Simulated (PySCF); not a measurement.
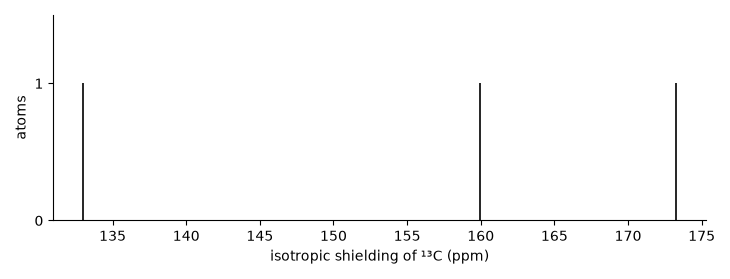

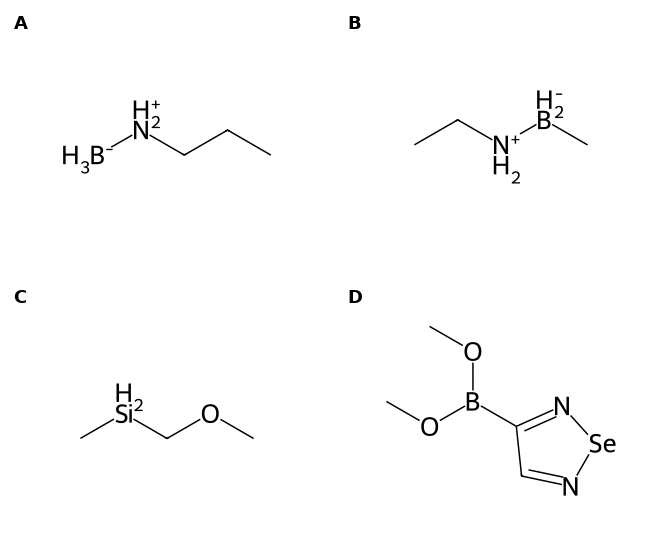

The sticks are computed shieldings of one of the molecules, for one fixed geometry (PBE0-D3(BJ)/def2-SVP) without averaging over rotations. Low shielding means a high chemical shift. Method: GIAO PBE0/pcSseg-1 NMR shielding, non-relativistic, IEF-PCM methanol (PySCF 2.14.0).

Match the spectrum to a structure.

A, `[BH3-][NH2+]CCC`. Its 3 C atoms give lines at 133.0, 159.9, 173.3 ppm.

Time and hardware: 4 timed runs behind this (PBE0/pcSseg-1 NMR shielding; inputs of 15 to 17 atoms) needed 23 to 74 s of wall time each, on one thread (processor not recorded).
